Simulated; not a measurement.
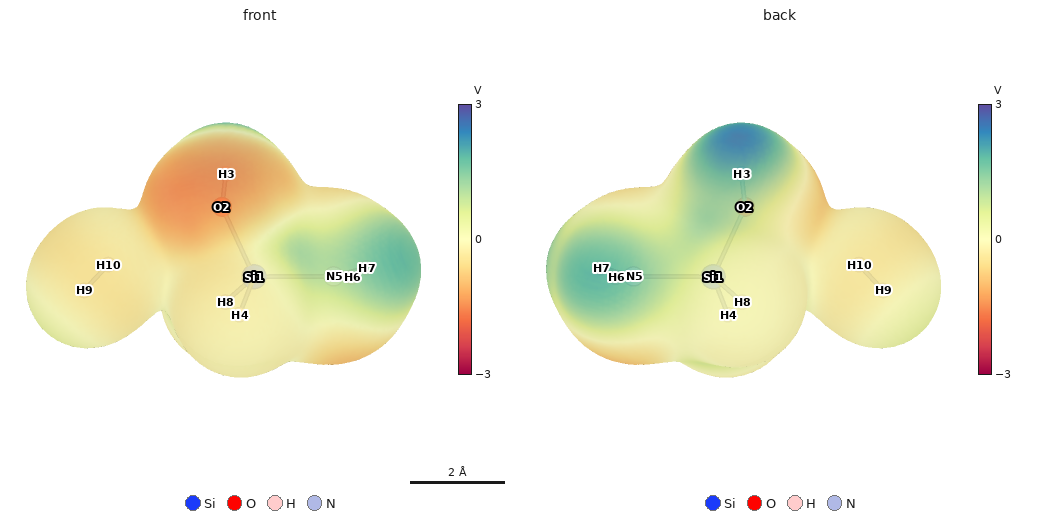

Figure 1: H5NOSi···H2. The electrostatic potential painted on the density surface at 0.002 e/bohr³, seen from the front and from behind; red is negative and blue positive.

Level of theory: RKS PBE0-D4/def2-SVPD.

```xyz
10

Si   -0.1617    0.3228    0.0057
O    -0.1074    0.2627    1.6841
H    -0.9416    0.2102    2.1553
H     1.2775    0.4007   -0.3510
N    -1.0285    1.6484   -0.6700
H    -1.9679    1.5558   -1.0273
H    -0.7307    2.6111   -0.6040
H    -0.8372   -0.8943   -0.5305
H     1.5608   -2.6906    1.1413
H     1.2837   -2.0668    1.4790
```

Question: Which sites attract a positive test charge, and which a negative one?

Answer: A positive charge is drawn to the negative regions and a negative charge to the positive ones. The most negative region (about −1.5 V) lies over O2, the most positive (about +2.4 V) over H3. O2 is a likely acceptor of a hydrogen bond.

Timing: a run of the PBE0-D4/def2-SVPD relaxation behind this (10 atoms in its input) needed 16 s on 4 threads of Arm Neoverse V1, with a peak memory of 0.24 GiB. The host was shared, so the time is rough. The program was a development build.
